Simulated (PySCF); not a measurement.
**C5H9NOSi (SMILES N#CCO[SiH]1CCC1): density, localisation and related maps**

Input

```
{"job": {"kind": "nmr", "xc": "PBE0", "basis": "pcSseg-1"}, "charge": 0, "multiplicity": 1}
N      4.382070     0.704123     1.408397
C      3.561635     0.556039     0.628203
C      2.511755     0.366259    -0.353341
O      1.261079     0.459430     0.257875
Si    -0.202613     0.427977    -0.449700
C     -1.173097    -1.208934    -0.589223
C     -2.312199    -0.589169     0.245960
C     -1.587645     0.641156     0.824617
H      2.646068    -0.620583    -0.818321
H      2.618702     1.134122    -1.132352
H     -0.209348     1.258366    -1.657725
H     -1.491259    -1.570935    -1.563462
H     -0.711899    -2.043986    -0.063140
H     -3.130854    -0.276864    -0.400207
H     -2.714252    -1.259610     1.003842
H     -2.178265     1.551508     0.794276
H     -1.276877     0.483132     1.854389
```

Run with:

```sh
OMP_NUM_THREADS=1 python probes_run.py task.json out
```

Geometry: GFN2-xTB.

Theory: PySCF 2.14.0, PBE0/pcSseg-1, SCF density, gas phase, non-relativistic.

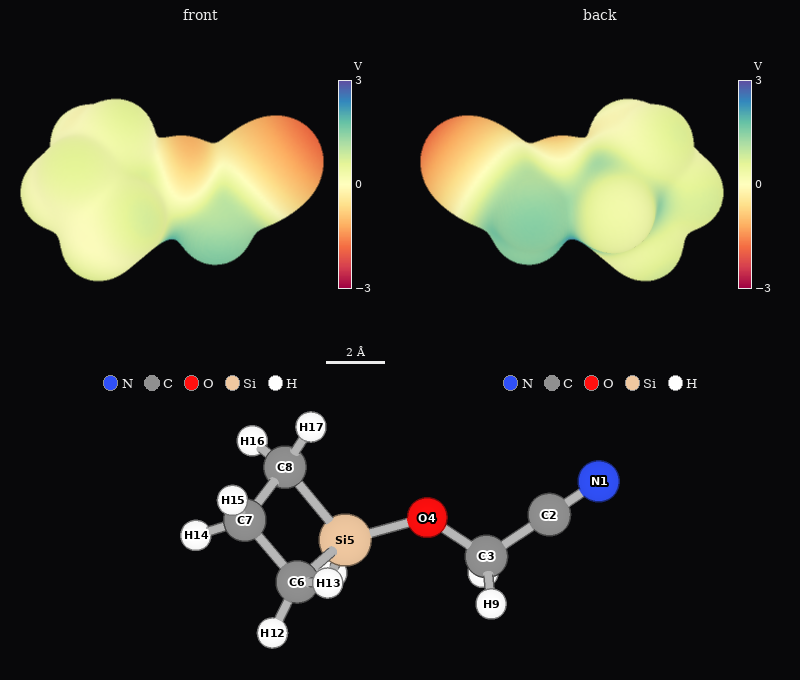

Figure 1. The electrostatic potential painted on the density surface at 0.002 e/bohr³, seen from the front and from behind; the colour scale runs from red (negative) to blue (positive). The bare structure is drawn below in the same view.

Q: Describe the electrostatic potential map.

A: The most negative region (about −1.8 V) lies over N1, the most positive (about +2.0 V) over Si5. N1 is a likely acceptor of a hydrogen bond.

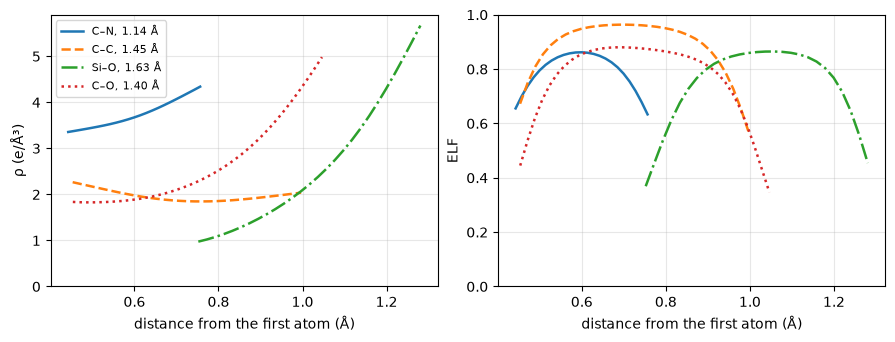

Figure 2. Total electron density and electron localisation function along straight lines between neighbouring atoms. The curves leave out the atomic cores.

Q: What can be read from the curves?

A: C–N (1.14 Å): ρ is about 3.6 e/Å³ halfway; the ELF peaks at about 0.85 between the atoms (a short, multiple covalent bond).
C–C (1.45 Å): ρ at the midpoint is about 1.9 e/Å³; the ELF peaks at about 0.95 between the atoms, as expected for a covalent bond.
Si–O (1.63 Å): the density is about 1.1 e/Å³ at the midpoint; the ELF peaks at about 0.85 between the atoms: a short, strongly polar bond.
C–O (1.40 Å): ρ is about 2.1 e/Å³ halfway, with its minimum of 1.8 e/Å³ about 0.5 Å from C; the ELF peaks at about 0.90 between the atoms, as expected for a polar covalent bond.

Run time: the PBE0/pcSseg-1 NMR shielding run behind this (17 atoms in its input) needed 60 s of wall time on one thread of Arm Neoverse N1, with a peak memory of 0.83 GiB. The host was shared, so the time is rough.
